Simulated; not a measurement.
# La on Al(100): change of the work function, part 2 of 5

Wanted: Δφ(θ) for La/Al(100), starting from the hollow site.

Plane-wave DFT, PBE, built-in PAW (the session's first sound run).

So far, work function, upper face (eV): step 2 (the clean slab) 4.32.

**3. The covered slab, k-mesh 4×4×1, coverage 0.111 ML**

System of this step: La/Al(100). The cell holds 37 atoms: 36 Al and 1 La. Its edges and angles: a = 8.591 Å, b = 8.591 Å, c = 26.992 Å, α = 90.0°, β = 90.0°, γ = 90.0°. Vacuum lies along c.

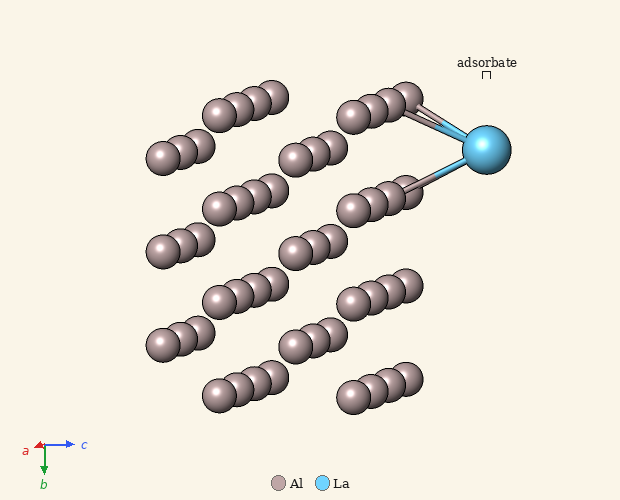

The cell of this step (aluminium light grey, lanthanum blue). Bonds to atoms that aren't drawn are left out. Some periodic images of atoms are drawn too.

The clean slab as it ended is repeated in the plane and the adsorbate is set on one face; the cell's size fixes the coverage, and the k-mesh shrinks with it to keep the sampling density about even. Adsorbate and upper layers relax, since the dipole depends on the height.

Input file input.yaml:

```yaml
crystal:
  lattice:
    - [8.5913473914, 0.0, 0.0]
    - [0.0, 8.5913473914, 0.0]
    - [0.0, 0.0, 26.9917719218]
  atoms:
    - { symbol: Al, position: [0.1666666667, 0.1666666667, 0.3334349455] }
    - { symbol: Al, position: [0.0, 0.0, 0.4084578082] }
    - { symbol: Al, position: [0.1666666667, 0.1666666667, 0.4864399865] }
    - { symbol: Al, position: [0.0, 0.0, 0.563356959] }
    - { symbol: Al, position: [0.1666666667, 0.5, 0.3334349455] }
    - { symbol: Al, position: [0.0, 0.3333333333, 0.4084578082] }
    - { symbol: Al, position: [0.1666666667, 0.5, 0.4864399865] }
    - { symbol: Al, position: [0.0, 0.3333333333, 0.563356959] }
    - { symbol: Al, position: [0.1666666667, 0.8333333333, 0.3334349455] }
    - { symbol: Al, position: [0.0, 0.6666666667, 0.4084578082] }
    - { symbol: Al, position: [0.1666666667, 0.8333333333, 0.4864399865] }
    - { symbol: Al, position: [0.0, 0.6666666667, 0.563356959] }
    - { symbol: Al, position: [0.5, 0.1666666667, 0.3334349455] }
    - { symbol: Al, position: [0.3333333333, 0.0, 0.4084578082] }
    - { symbol: Al, position: [0.5, 0.1666666667, 0.4864399865] }
    - { symbol: Al, position: [0.3333333333, 0.0, 0.563356959] }
    - { symbol: Al, position: [0.5, 0.5, 0.3334349455] }
    - { symbol: Al, position: [0.3333333333, 0.3333333333, 0.4084578082] }
    - { symbol: Al, position: [0.5, 0.5, 0.4864399865] }
    - { symbol: Al, position: [0.3333333333, 0.3333333333, 0.563356959] }
    - { symbol: Al, position: [0.5, 0.8333333333, 0.3334349455] }
    - { symbol: Al, position: [0.3333333333, 0.6666666667, 0.4084578082] }
    - { symbol: Al, position: [0.5, 0.8333333333, 0.4864399865] }
    - { symbol: Al, position: [0.3333333333, 0.6666666667, 0.563356959] }
    - { symbol: Al, position: [0.8333333333, 0.1666666667, 0.3334349455] }
    - { symbol: Al, position: [0.6666666667, 0.0, 0.4084578082] }
    - { symbol: Al, position: [0.8333333333, 0.1666666667, 0.4864399865] }
    - { symbol: Al, position: [0.6666666667, 0.0, 0.563356959] }
    - { symbol: Al, position: [0.8333333333, 0.5, 0.3334349455] }
    - { symbol: Al, position: [0.6666666667, 0.3333333333, 0.4084578082] }
    - { symbol: Al, position: [0.8333333333, 0.5, 0.4864399865] }
    - { symbol: Al, position: [0.6666666667, 0.3333333333, 0.563356959] }
    - { symbol: Al, position: [0.8333333333, 0.8333333333, 0.3334349455] }
    - { symbol: Al, position: [0.6666666667, 0.6666666667, 0.4084578082] }
    - { symbol: Al, position: [0.8333333333, 0.8333333333, 0.4864399865] }
    - { symbol: Al, position: [0.6666666667, 0.6666666667, 0.563356959] }
    - { symbol: La, position: [0.1666666667, 0.1666666667, 0.6665650545] }
kpoints:
  mp_grid: { grid: [4, 4, 1] }
hamiltonian:
  xc: pbe
scf:
  occupations: { method: fermi_dirac, width: 0.1 }
  convergence: { dr2_threshold: 1.0e-08 }
efield:
  axis: 3
  dipole_correction: true
  ramp_position: 0.97
  ramp_width: 0.06
relax:
  f_tol: 0.02
  max_steps: 60
  constraints:
    - { sites: [0, 1, 4, 5, 8, 9, 12, 13, 16, 17, 20, 21, 24, 25, 28, 29, 32, 33] }
output:
  bader: true
  write_potential: true
  write_density: true
  volumetric_format: npy
```

Launch:

```
$ dft run input.yaml --threads 4 --pin off --max-ram 6144MiB --backend cpu --events-out ev --progress --plain --runs-dir out
```

Numbers of over 12 decimals in the logs are rounded to 6 here.

The program printed:

```text
[...]
Crystal: 37 atoms, lattice volume = 1992.296 Å³
Basis set: ecut = 420 eV, 38963 PW (Γ), exchange–correlation on 120×120×384 points (8 copies of the dense FFT grid, shifted against one another)
Bands: 97, of which v1, the nominal top of the filled ones, is band 60 counted from 1 (59 counted from 0)
Symmetry: 8 space group operations
[...]
k-points: 6 of 16
[...]
SCF iter   1: F=—  HF=-25590.878837 eV  |F-HF|=—  |Δ(HF+E_count)|=         —  Δρ=1.50e-3  dr2=4.16e-1  ethr=1.77e-3  p=0.723 e·Å  D=6.57e-2 V/Å  ΔV_dip=-1.77 eV  dr2_dipole=5.14e-2  V_vac-E_F(+/−)=2.36/4.13 eV  ⟨swp⟩=16.5  Hψ=4256  notcnv=0
[...]
SCF iter  12: F=-25590.869030 eV  HF=-25590.869030 eV  |F-HF|=7.08e-9  |Δ(HF+E_count)|=   4.72e-9  Δρ=4.62e-7  dr2=8.81e-9  ethr=8.40e-12  p=0.814 e·Å  D=7.40e-2 V/Å  ΔV_dip=-2.00 eV  dr2_dipole=1.09e-10  V_vac-E_F(+/−)=2.30/4.30 eV  ⟨swp⟩=11.5  Hψ=4158  notcnv=0
SCF 1 converged in 12 iterations: F = -25590.869030 eV  dr2 = 8.81e-9
[...]
relax step   1: F+E_penalty+E_count = -25590.86903025 eV  Δ(F+E_penalty+E_count) = +0.000e0 eV  max|allowed force component| = 2.195e0 eV/Å  Δτ_max = 0.0000 Å  (12 SCF iters, accepted)
[...]
SCF iter  10: F=-25591.275750 eV  HF=-25591.275750 eV  |F-HF|=4.16e-9  |Δ(HF+E_count)|=   5.36e-8  Δρ=3.14e-7  dr2=7.71e-9  ethr=8.40e-12  p=0.850 e·Å  D=7.72e-2 V/Å  ΔV_dip=-2.08 eV  dr2_dipole=4.33e-10  V_vac-E_F(+/−)=2.22/4.30 eV  ⟨swp⟩=10.2  Hψ=4527  notcnv=0
SCF 2 converged in 10 iterations: F = -25591.275750 eV  dr2 = 7.71e-9
relax step   2: F+E_penalty+E_count = -25591.27575008 eV  Δ(F+E_penalty+E_count) = -4.067e-1 eV  max|allowed force component| = 1.729e0 eV/Å  Δτ_max = 0.1949 Å  (10 SCF iters, accepted)
[...]
SCF iter  10: F=-25591.480480 eV  HF=-25591.480480 eV  |F-HF|=2.43e-9  |Δ(HF+E_count)|=   4.05e-8  Δρ=2.74e-7  dr2=5.55e-9  ethr=8.40e-12  p=0.843 e·Å  D=7.66e-2 V/Å  ΔV_dip=-2.07 eV  dr2_dipole=2.37e-10  V_vac-E_F(+/−)=2.25/4.31 eV  ⟨swp⟩=10.5  Hψ=4497  notcnv=0
SCF 3 converged in 10 iterations: F = -25591.480480 eV  dr2 = 5.55e-9
[...]
relax step   3: F+E_penalty+E_count = -25591.48048039 eV  Δ(F+E_penalty+E_count) = -2.047e-1 eV  max|allowed force component| = 1.427e0 eV/Å  Δτ_max = 0.2000 Å  (10 SCF iters, accepted)
[...]
relax step   4: F+E_penalty+E_count = -25591.66156643 eV  Δ(F+E_penalty+E_count) = -1.811e-1 eV  max|allowed force component| = 8.320e-2 eV/Å  Δτ_max = 0.1950 Å  (9 SCF iters, accepted)
[...]
relax step   5: F+E_penalty+E_count = -25591.69166393 eV  Δ(F+E_penalty+E_count) = -3.010e-2 eV  max|allowed force component| = 4.293e-2 eV/Å  Δτ_max = 0.1068 Å  (9 SCF iters, accepted)
SCF iter   1: F=—  HF=-25591.693028 eV  |F-HF|=—  |Δ(HF+E_count)|=         —  Δρ=2.60e-4  dr2=1.35e-2  ethr=2.01e-4  p=0.790 e·Å  D=7.17e-2 V/Å  ΔV_dip=-1.94 eV  dr2_dipole=2.61e-3  V_vac-E_F(+/−)=2.38/4.32 eV  ⟨swp⟩=2.7  Hψ=1174  notcnv=0
[...]
SCF iter   7: F=-25591.693641 eV  HF=-25591.693641 eV  |F-HF|=7.46e-9  |Δ(HF+E_count)|=   3.51e-8  Δρ=2.23e-7  dr2=2.29e-9  ethr=8.40e-12  p=0.786 e·Å  D=7.13e-2 V/Å  ΔV_dip=-1.93 eV  dr2_dipole=8.79e-11  V_vac-E_F(+/−)=2.39/4.32 eV  ⟨swp⟩=11.7  Hψ=3988  notcnv=0
SCF 6 converged in 7 iterations: F = -25591.693641 eV  dr2 = 2.29e-9
relax step   6: F+E_penalty+E_count = -25591.69364060 eV  Δ(F+E_penalty+E_count) = -1.977e-3 eV  max|allowed force component| = 4.100e-3 eV/Å  Δτ_max = 0.0288 Å  (7 SCF iters, accepted)
NSCF: frozen V_eff on 6 k-points
the band table was solved once a step of the walk had ended and its energy, with any forces and stress, was formed, with the checks that follow a solve (3486 applications of the Hamiltonian). They found nothing against the state; the energy, forces and stress were not computed again (output.eigenvalues in the input reference)
[...]
SCF converged after 7 iterations
Free energy (F): -25591.693641 eV
[...]
Internal energy: -25591.074644 eV  (E = F + TS)
E sigma→0 (E₀):  -25591.384142 eV
Entropy (-TS):   -0.618997 eV (-16.730 meV/atom)
Fermi energy:    0.324411 eV
Dipole field:    D = 0.071353 V/Å  (p = 0.785602 e·Å, saw-weighted, corrected)
Work function:   Φ+ = 2.3922 eV   Φ− = 4.3181 eV
[...]
--- Forces (eV/Å), atoms counted from 1 ---
  atom   1  Al    -0.00000000     0.00000000    -0.07071597
  atom   2  Al    -0.03598967    -0.03598967     0.09920369
  atom   3  Al     0.00000000     0.00000000    -0.00251524
  atom   4  Al    -0.00033470    -0.00033470     0.00017634
  atom   5  Al     0.00000000     0.02452990    -0.07109765
  atom   6  Al    -0.03598967     0.03598967     0.09920369
  atom   7  Al     0.00000000     0.00102741    -0.00336658
  atom   8  Al    -0.00033470     0.00033470     0.00017634
  atom   9  Al     0.00000000    -0.02452990    -0.07109765
  atom  10  Al    -0.01524501     0.00000000     0.08021601
  atom  11  Al     0.00000000    -0.00102741    -0.00336658
  atom  12  Al     0.00171333     0.00000000     0.00136500
  atom  13  Al     0.02452990     0.00000000    -0.07109765
  atom  14  Al     0.03598967    -0.03598967     0.09920369
  atom  15  Al     0.00102741     0.00000000    -0.00336658
  atom  16  Al     0.00033470    -0.00033470     0.00017634
  atom  17  Al     0.00361957     0.00361957    -0.09085046
  atom  18  Al     0.03598967     0.03598967     0.09920369
  atom  19  Al    -0.00410002    -0.00410002     0.00115219
  atom  20  Al     0.00033470     0.00033470     0.00017634
  atom  21  Al     0.00361957    -0.00361957    -0.09085046
  atom  22  Al     0.01524501     0.00000000     0.08021601
  atom  23  Al    -0.00410002     0.00410002     0.00115219
  atom  24  Al    -0.00171333     0.00000000     0.00136500
  atom  25  Al    -0.02452990     0.00000000    -0.07109765
  atom  26  Al     0.00000000    -0.01524501     0.08021601
  atom  27  Al    -0.00102741     0.00000000    -0.00336658
  atom  28  Al     0.00000000     0.00171333     0.00136500
  atom  29  Al    -0.00361957     0.00361957    -0.09085046
  atom  30  Al     0.00000000     0.01524501     0.08021601
  atom  31  Al     0.00410002    -0.00410002     0.00115219
  atom  32  Al     0.00000000    -0.00171333     0.00136500
  atom  33  Al    -0.00361957    -0.00361957    -0.09085046
  atom  34  Al     0.00000000     0.00000000     0.01045374
  atom  35  Al     0.00410002     0.00410002     0.00115219
  atom  36  Al    -0.00000000     0.00000000    -0.00221785
  atom  37  La    -0.00000000     0.00000000    -0.00219543
  max |Σ_I F_I| component: 3.47e-6 eV/Å
--- Band table (eV; the first three rows and the last of 6) ---
  k-point 0: bands = [... 56 lower, 0.0419, 0.1105, 0.1180, 0.1180, 0.1189, 0.1489, 0.2409, 0.2409, ... 33 higher]
  k-point 1: bands = [... 56 lower, 0.0406, 0.1989, 0.3265, 0.3400, 0.6621, 0.6908, 0.7012, 0.7481, ... 33 higher]
  k-point 2: bands = [... 56 lower, 0.0926, 0.1914, 0.3449, 0.3755, 0.5216, 0.6035, 0.8746, 1.0243, ... 33 higher]
  k-point 5: bands = [... 56 lower, 0.2526, 0.4512, 0.4604, 0.6539, 0.6752, 0.7731, 0.7731, 0.7897, ... 33 higher]
--- Relaxed structure (6 steps of the walk, 6 accepted, 0 SCFs on fresh bases) ---
  F+E_penalty+E_count = -25591.69364060 eV   max|allowed force component| = 4.100e-3 eV/Å
  atoms:
    - { symbol: Al, position: [0.166667, 0.166667, 0.3334349455] }
    - { symbol: Al, position: [1.6666659794015235e-11, 1.6666659794015235e-11, 0.4084578082] }
    - { symbol: Al, position: [0.166667, 0.166667, 0.484683] }
    - { symbol: Al, position: [-0.00501579, -0.00501579, 0.558108] }
    - { symbol: Al, position: [0.166667, 0.500000, 0.3334349455] }
    - { symbol: Al, position: [1.6666659794015235e-11, 0.333333, 0.4084578082] }
    - { symbol: Al, position: [0.166667, 0.500491, 0.483010] }
    - { symbol: Al, position: [-0.00501579, 0.338349, 0.558108] }
    - { symbol: Al, position: [0.166667, 0.833333, 0.3334349455] }
    - { symbol: Al, position: [1.6666659794015235e-11, 0.666667, 0.4084578082] }
    - { symbol: Al, position: [0.166667, 0.832842, 0.483010] }
    - { symbol: Al, position: [0.000603178, 0.666667, 0.559519] }
    - { symbol: Al, position: [0.500000, 0.166667, 0.3334349455] }
    - { symbol: Al, position: [0.333333, 1.6666659794015235e-11, 0.4084578082] }
    - { symbol: Al, position: [0.500491, 0.166667, 0.483010] }
    - { symbol: Al, position: [0.338349, -0.00501579, 0.558108] }
    - { symbol: Al, position: [0.500000, 0.500000, 0.3334349455] }
    - { symbol: Al, position: [0.333333, 0.333333, 0.4084578082] }
    - { symbol: Al, position: [0.500781, 0.500781, 0.483243] }
    - { symbol: Al, position: [0.338349, 0.338349, 0.558108] }
    - { symbol: Al, position: [0.500000, 0.833333, 0.3334349455] }
    - { symbol: Al, position: [0.333333, 0.666667, 0.4084578082] }
    - { symbol: Al, position: [0.500781, 0.832552, 0.483243] }
    - { symbol: Al, position: [0.332730, 0.666667, 0.559519] }
    - { symbol: Al, position: [0.833333, 0.166667, 0.3334349455] }
    - { symbol: Al, position: [0.666667, 1.6666659794015235e-11, 0.4084578082] }
    - { symbol: Al, position: [0.832842, 0.166667, 0.483010] }
    - { symbol: Al, position: [0.666667, 0.000603178, 0.559519] }
    - { symbol: Al, position: [0.833333, 0.500000, 0.3334349455] }
    - { symbol: Al, position: [0.666667, 0.333333, 0.4084578082] }
    - { symbol: Al, position: [0.832552, 0.500781, 0.483243] }
    - { symbol: Al, position: [0.666667, 0.332730, 0.559519] }
    - { symbol: Al, position: [0.833333, 0.833333, 0.3334349455] }
    - { symbol: Al, position: [0.666667, 0.666667, 0.4084578082] }
    - { symbol: Al, position: [0.832552, 0.832552, 0.483243] }
    - { symbol: Al, position: [0.666667, 0.666667, 0.559582] }
    - { symbol: La, position: [0.166667, 0.166667, 0.640586] }
--- Bader charges: 37 sites ---
  site symbol  charge [e]  shift [e]
     0     Al      0.0407     0.0000
     1     Al     -0.0182     0.0000
     2     Al     -0.0281     0.0000
     3     Al     -0.1322     0.0001
     4     Al      0.0209     0.0000
     5     Al     -0.0182     0.0000
     6     Al     -0.0523     0.0000
     7     Al     -0.1322     0.0001
     8     Al      0.0209     0.0000
     9     Al     -0.0091     0.0000
    10     Al     -0.0523     0.0000
    11     Al     -0.0398     0.0000
    12     Al      0.0209     0.0000
    13     Al     -0.0182     0.0000
    14     Al     -0.0523     0.0000
    15     Al     -0.1322     0.0001
    16     Al      0.0172     0.0000
    17     Al     -0.0182     0.0000
    18     Al     -0.0117     0.0000
    19     Al     -0.1322     0.0001
    20     Al      0.0172     0.0000
    21     Al     -0.0091     0.0000
    22     Al     -0.0118     0.0000
    23     Al     -0.0398     0.0000
    24     Al      0.0209     0.0000
    25     Al     -0.0091     0.0000
    26     Al     -0.0523     0.0000
    27     Al     -0.0398     0.0000
    28     Al      0.0172     0.0000
    29     Al     -0.0091     0.0000
    30     Al     -0.0117     0.0000
    31     Al     -0.0398     0.0000
    32     Al      0.0172     0.0000
    33     Al     -0.0176     0.0000
    34     Al     -0.0117     0.0000
    35     Al     -0.0083     0.0000
    36     La      0.9137     0.0000
  estimated error of the sums over rays = 4.8e-4 e
```

Elapsed: 10 min, on 4 threads of Arm Neoverse N1, shared host; peak memory 3.8 GiB.

Relaxation path:

```csv
step,energy less that of the first step (eV),largest force component (eV/Å)
1,0.0000,2.1954
2,-0.4067,1.7286
3,-0.6114,1.4268
4,-0.7925,0.0832
5,-0.8226,0.0429
6,-0.8246,0.0041
```

The run keeps the 8 symmetry operations that it works with, so distortions that break them were not tested.

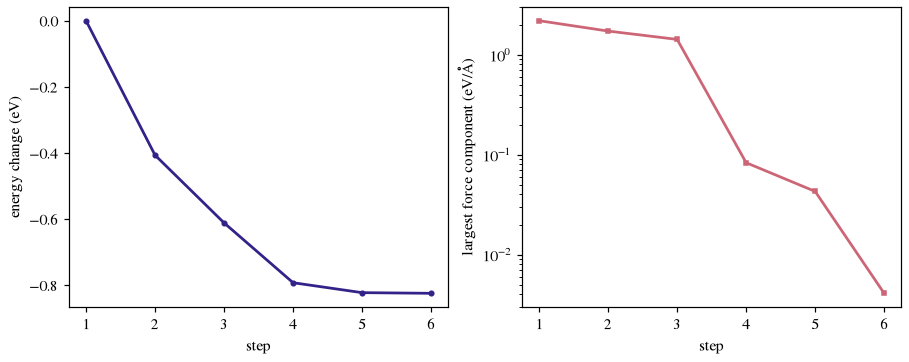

Energy and largest force along the relaxation.

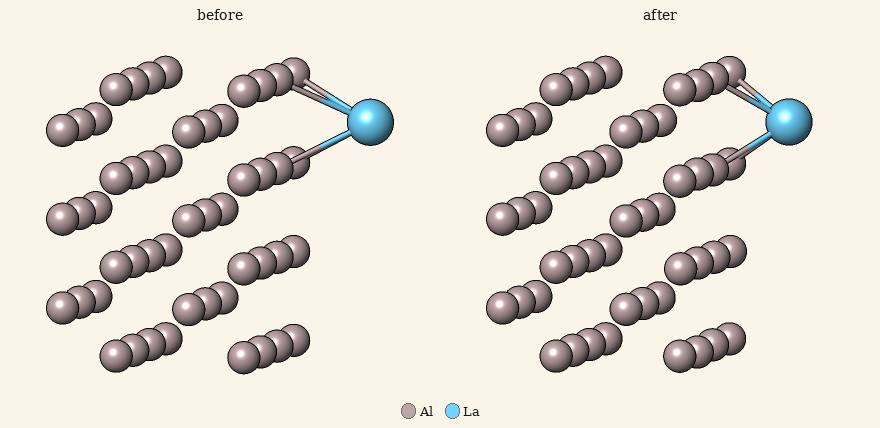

Before and after, at one scale. Bonds to atoms that aren't drawn are left out.

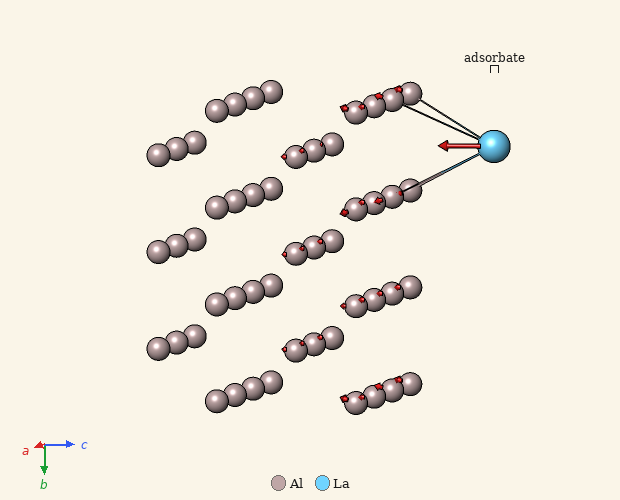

Displacements in the relaxation, exaggerated; the longest in the cell stands for 0.70 Å. Bonds to atoms that aren't drawn are left out. Some periodic images of atoms are drawn too.

The atoms that moved most (Å):

```csv
atom,dx,dy,dz,length
La37,0.000,0.000,-0.701,0.701
Al4,-0.043,-0.043,-0.142,0.154
Al16,0.043,-0.043,-0.142,0.154
Al8,-0.043,0.043,-0.142,0.154
Al20,0.043,0.043,-0.142,0.154
Al24,-0.005,0.000,-0.104,0.104
Al32,0.000,-0.005,-0.104,0.104
Al28,0.000,0.005,-0.104,0.104
```

Final coordinates:

```xyz
37
Lattice="8.5913 0.0000 0.0000 0.0000 8.5913 0.0000 0.0000 0.0000 26.9918" Properties=species:S:1:pos:R:3
Al    1.4319    1.4319    9.0000
Al    0.0000    0.0000   11.0250
Al    1.4319    1.4319   13.0825
Al   -0.0431   -0.0431   15.0643
Al    1.4319    4.2957    9.0000
Al    0.0000    2.8638   11.0250
Al    1.4319    4.2999   13.0373
Al   -0.0431    2.9069   15.0643
Al    1.4319    7.1595    9.0000
Al    0.0000    5.7276   11.0250
Al    1.4319    7.1552   13.0373
Al    0.0052    5.7276   15.1024
Al    4.2957    1.4319    9.0000
Al    2.8638    0.0000   11.0250
Al    4.2999    1.4319   13.0373
Al    2.9069   -0.0431   15.0643
Al    4.2957    4.2957    9.0000
Al    2.8638    2.8638   11.0250
Al    4.3024    4.3024   13.0436
Al    2.9069    2.9069   15.0643
Al    4.2957    7.1595    9.0000
Al    2.8638    5.7276   11.0250
Al    4.3024    7.1527   13.0436
Al    2.8586    5.7276   15.1024
Al    7.1595    1.4319    9.0000
Al    5.7276    0.0000   11.0250
Al    7.1552    1.4319   13.0373
Al    5.7276    0.0052   15.1024
Al    7.1595    4.2957    9.0000
Al    5.7276    2.8638   11.0250
Al    7.1527    4.3024   13.0436
Al    5.7276    2.8586   15.1024
Al    7.1595    7.1595    9.0000
Al    5.7276    5.7276   11.0250
Al    7.1527    7.1527   13.0436
Al    5.7276    5.7276   15.1041
La    1.4319    1.4319   17.2905
```

Numbers from this step:

```
energy at zero smearing        : -25591.3841 eV
work function, upper face      : 2.392 eV
work function, lower face      : 4.318 eV
dipole along the normal        : 0.7856 e·Å
step between the vacuum levels : -1.926 eV
```

Running mean over 2.025 Å of the planar mean; the ramp of the sawtooth is left out. Table of electron's electrostatic potential energy less the Fermi level by z:

```csv
z (Å),electron's electrostatic potential energy less the Fermi level (eV)
4,4.32
5,4.31
6,4.25
7,3.52
8,-0.489
9,-4.16
10,-4.54
11,-4.55
12,-4.55
13,-4.53
14,-4.48
15,-4.24
16,-1.69
17,0.860
18,1.31
19,2.10
20,2.35
21,2.39
22,2.39
23,2.39
```

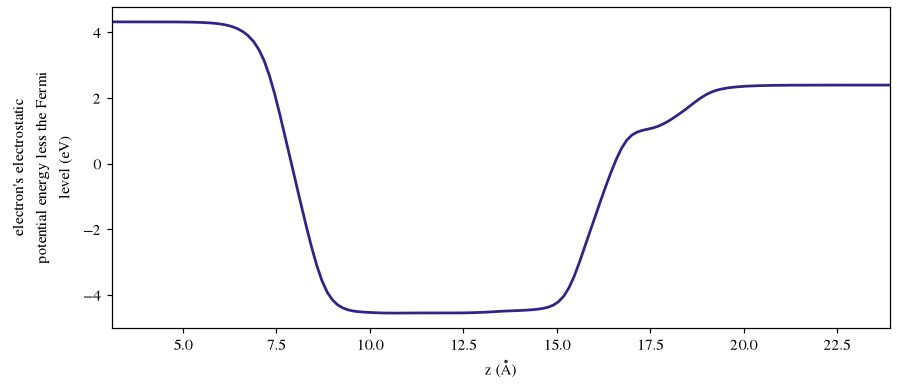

Electron's electrostatic potential energy less the Fermi level against z.

The relaxation took 6 steps and lowered the energy by 0.82 eV; the largest force on the free atoms ends at 0.0041 eV/Å.

The covered face has 2.39 eV, -1.92 eV against the clean one; the bare back face has moved by -0.01 eV, a measure of how thin the slab is.

(Continued in part 3 of 5.)

[Logs are printed without paths, hosts, clocks, repeated set-up lines and the standing remarks that a program may print on its own settings, such as how far it seeks lower states.]

[Hosts, paths, dates, database ids (printed as entryN), source tags and the programs' standing remarks are cut or masked in the printed files.]

[Maps of the electrostatic potential energy from the program leave out the sawtooth potential of an applied field or a dipole correction, so their vacuum need not be flat; planar profiles and work functions include it.]
